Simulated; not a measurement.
# Si(111) ending in CH₃: the two faces of one slab

A Si(111) slab of 6 atomic planes whose upper face ends in CH₃ on 50 % of the surface atoms and hydrogen on the rest, and whose lower face ends in hydrogen (a = 3.840 Å in the plane for the 1 × 1 cell; the run's own cell, to which the k-points belong, is 2 × 2). Each panel weighs the states by their share in the outer region on that side and the vacuum beyond, unfolded onto the zone of the 1 × 1 surface cell. Computed with PBE (a plane-wave cutoff of 420 eV and 3 × 3 × 1 k-points). Zero is the highest filled state on the path.

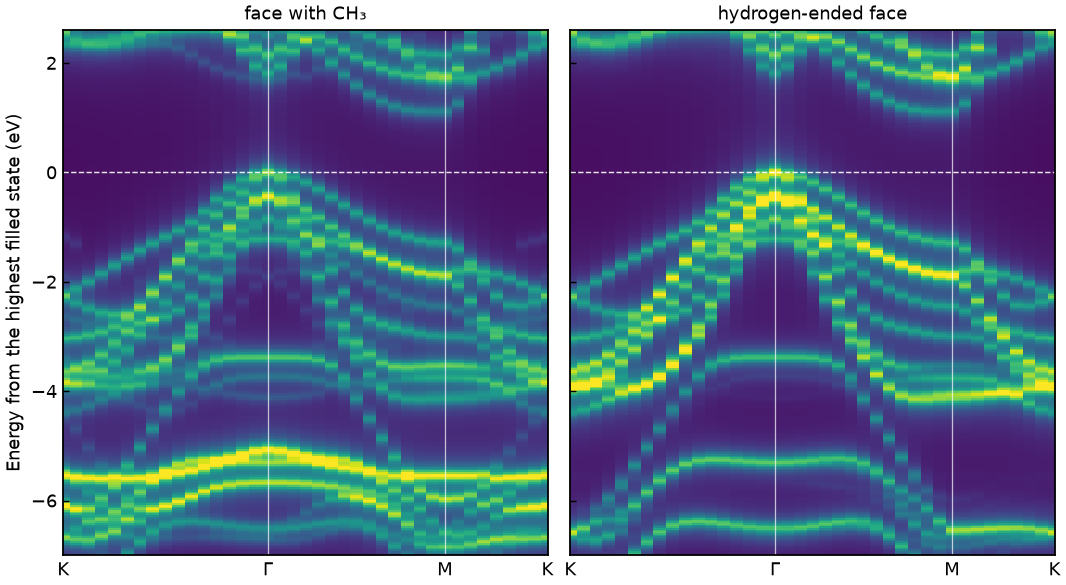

Some levels keep to one side. These, for example, have over 60 % of the weight in the outer layers of one face and under 10 % in those of the other:

```
            held by  point  energy (eV)  share there (%)  share at the other face (%)
      face with CH₃      Γ        −5.67              100                            0
      face with CH₃      Γ        −5.08               99                            0
      face with CH₃      M        −5.55               94                            0
hydrogen-ended face      K        −3.92               77                            3
```

The region with CH₃ holds one atomic plane of Si and that of the other face two, so Si's own bands carry less weight in the former. For comparison, half of the levels shown have more than 22 % of their weight in the outer layers with CH₃ and more than 23 % in those of the other face. In so thin a slab bulk bands appear as separate lines too, which reach both faces. For this picture levels are drawn 160 meV wide (full width at half height); bright means much weight. Each panel has its own colour scale. Spin–orbit coupling is left out.

Cost of the run (SCF, states at listed k-points and DOS, PBE, Si12H6C, 38 atoms, k-mesh 3×3×1, cutoff 420 eV): 8.4 min of wall time on 4 threads of Arm Neoverse N1, shared host.
